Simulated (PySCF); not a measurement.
## Electronic structure of C3H4O2 (SMILES C=CC(=O)O) in real space

Input file:

```
{"job": {"xc": "B3LYP", "basis": "pcSseg-2", "kind": "nmr", "pop": true}, "charge": 0, "multiplicity": 1}
C     -1.570994    -0.206366     0.059175
C     -0.436513     0.336904    -0.384832
C      0.860583    -0.040554     0.225191
O      1.007031    -0.818226     1.133671
O      1.886110     0.594831    -0.358903
H     -2.540259     0.054224    -0.371680
H     -1.540150    -0.933850     0.875825
H     -0.412502     1.066611    -1.197794
H      2.688577     0.294005     0.094060
```

Command:

```sh
OMP_NUM_THREADS=1 python ens_run.py task.json out
```

Geometry: PBE0-D3(BJ)/def2-SVP.

The calculation used B3LYP/pcSseg-2, SCF density, gas phase, non-relativistic in PySCF.

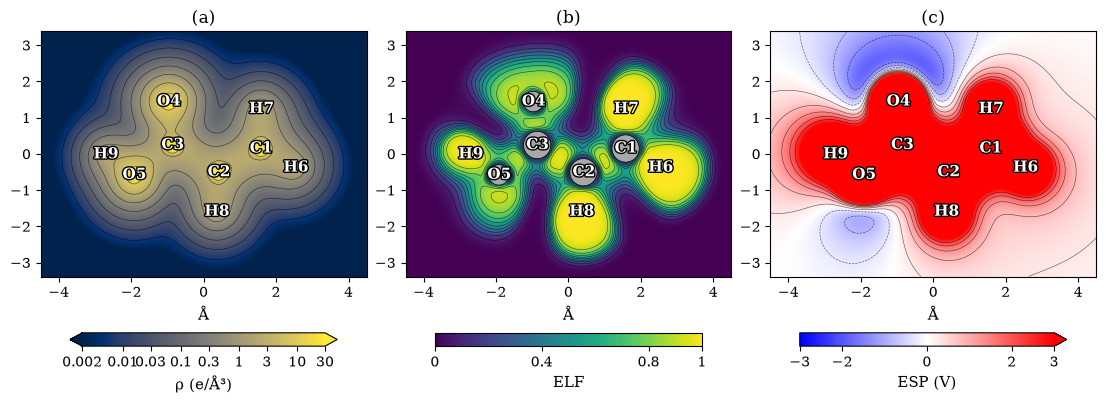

Figure 1. (a) total electron density; (b) electron localisation function; (c) molecular electrostatic potential on the molecular plane. Grey discs cover the atomic cores in the ELF map.

What do the fields say about this system?

Answer.
- The section cuts through C, O and H sites.
- C–O (1.20 Å): the density is about 3.4 e/Å³ at the midpoint; the ELF peaks at about 0.85 between the atoms; a short, multiple covalent bond.
- C–C (1.33 Å): the density is about 2.4 e/Å³ at the midpoint; the ELF peaks at about 0.95 between the atoms; a multiple bond.
- O–H (0.97 Å): ρ is about 3.8 e/Å³ halfway; the ELF climbs to about 1 towards the hydrogen, as it does in any bond to H (a covalent bond by its length).
- C–O (1.34 Å): ρ is about 2.5 e/Å³ halfway; the ELF peaks at about 0.90 between the atoms (a polar covalent bond).
- C–C (1.48 Å): ρ is about 1.9 e/Å³ halfway; the ELF peaks at about 0.95 between the atoms; a covalent bond.
- The ELF also peaks beside O5 and O4, away from the bonds: lone-pair regions.
- In this plane, outside the dense part of the molecule, the potential is most negative (−1.9 V) near O4.

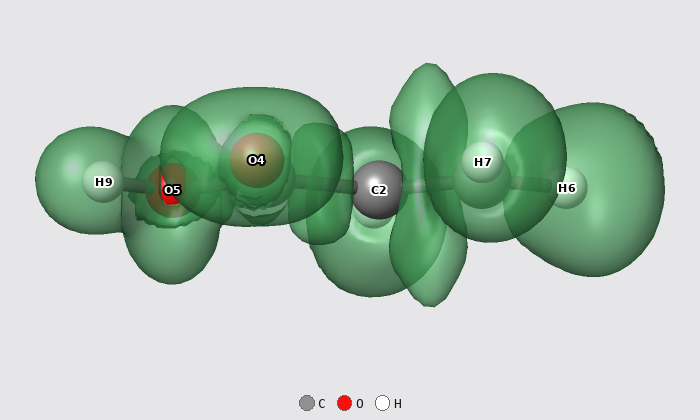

Figure 2. Isosurface of the ELF at 0.75 (green), seen from one side. Only the valence region is drawn (cores and ρ < 0.01 e/Å³ removed).

Describe the localisation domains.

Answer. The surface consists of two regions between bonded C–C atoms (shared pairs), three regions around hydrogen nuclei, one region on O in which the atom's valence shell and bonds are merged and one joined region spread over several atoms (H, O), in which their bonds and any lone pairs are merged.

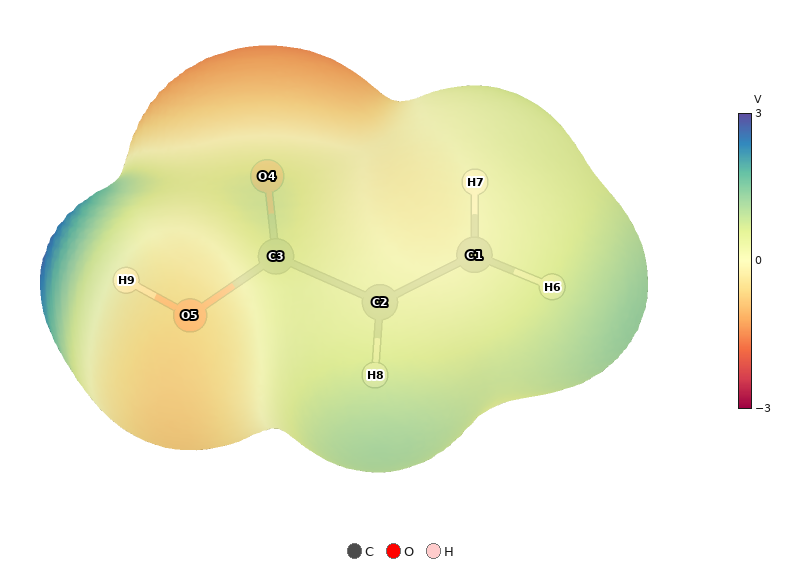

Figure 3. The molecular electrostatic potential painted on the density surface at 0.002 e/bohr³, seen at a tilt; red is negative and blue positive.

Which sites attract a positive test charge, and which a negative one?

Answer. A positive charge is drawn to the negative regions and a negative charge to the positive ones. The most negative region (about −1.6 V, or −37 kcal/mol for a unit charge) lies over O4, the most positive (about +2.7 V, or +62 kcal/mol for a unit charge) over H9. O4 is a likely acceptor of a hydrogen bond.

The B3LYP/pcSseg-2 NMR shielding run behind this (9 atoms in its input) took 19 s (wall time) on one thread of Arm Neoverse V2, with a peak memory of 1 GiB. The host was shared, so the time is rough.
